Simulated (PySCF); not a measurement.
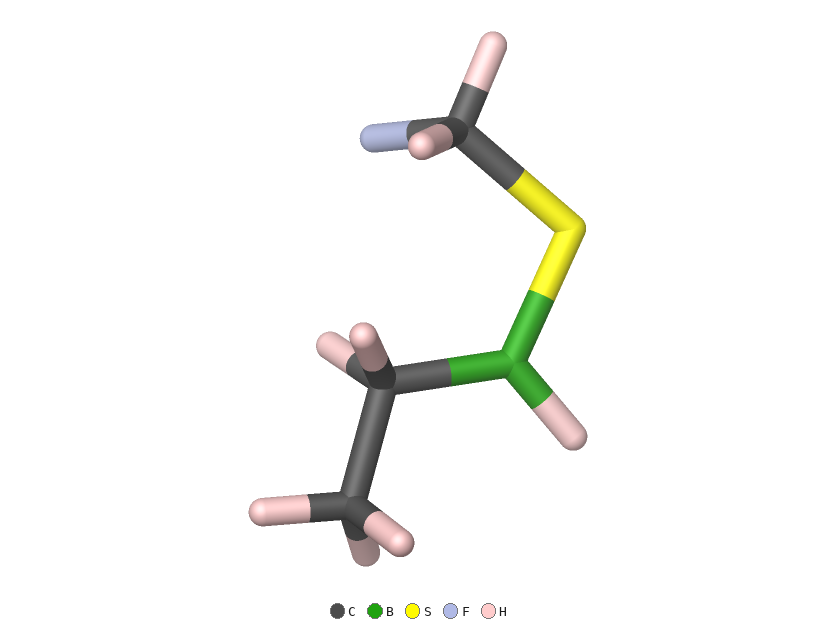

Computed geometry: GFN2-xTB optimisation. No frequency run is at hand to confirm it as a minimum. Method: ωB97X-D/def2-SVPD, gas phase (PySCF 2.14.0). Excitations: vertical, linear response.

Predict the main results.

The species is C3H8BFS (`CCBSCF`).
- dipole moment: 1.52 D
- HOMO energy (Kohn–Sham orbital): −9.88 eV
- LUMO energy (Kohn–Sham orbital): 0.83 eV
- HOMO–LUMO gap: 10.72 eV
- mean static polarisability: 72.9 bohr³
- lowest vertical singlet excitation: 6.03 eV
- its oscillator strength: 0.015
- brightest of the 8 lowest singlets: 6.30 eV
- its oscillator strength: 0.15

The geometry is semi-empirical. Around B such bond lengths and angles can be off by a tenth of an ångström or more and by several degrees, and values that hang on the shape move with them.

Run time: the TDDFT wB97X-D/def2-SVPD run behind this (14 atoms in its input) took 58 s of wall time on one thread of Arm Neoverse N1, with a peak memory of 0.8 GiB. The host was shared, so the time is rough.
